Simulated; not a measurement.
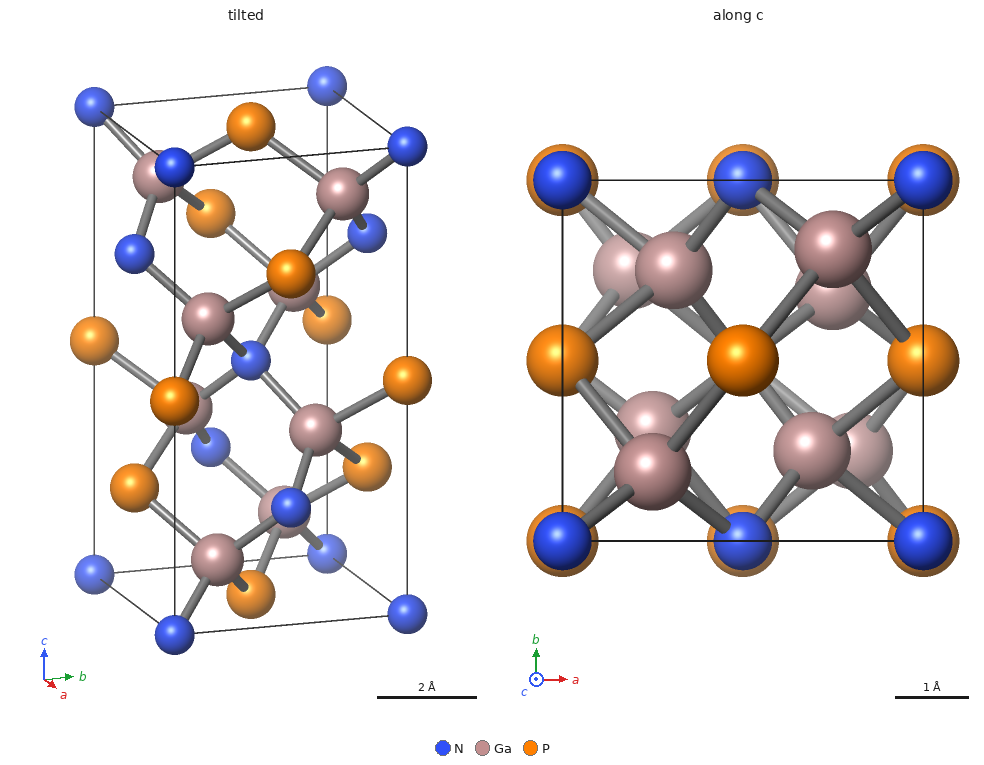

Structure drawing (ball-and-stick), viewed slightly off an axis and along the c axis. Atoms at the boundary of the conventional unit cell (the box) are drawn once for each face, edge or corner they touch.

Ga$_{2}$PN, space group I-42d (No. 122), a = 4.99 Å, b = 4.99 Å, c = 9.82 Å, α = 90.00°, β = 90.00°, γ = 90.00°.

Level of theory and settings: difference of finished runs, DFT, PBE0, plane waves, PAW, 420 eV cutoff.

**What is the electronic character?**

A semiconductor at this level, with a gap of 3.00 eV.

Provenance: a structure type filled with these elements by a generator (whether the compound takes this form wasn't checked). Earlier steps of the study may have refined or changed the cell and positions. The program was used for an electronic-structure calculation on it.
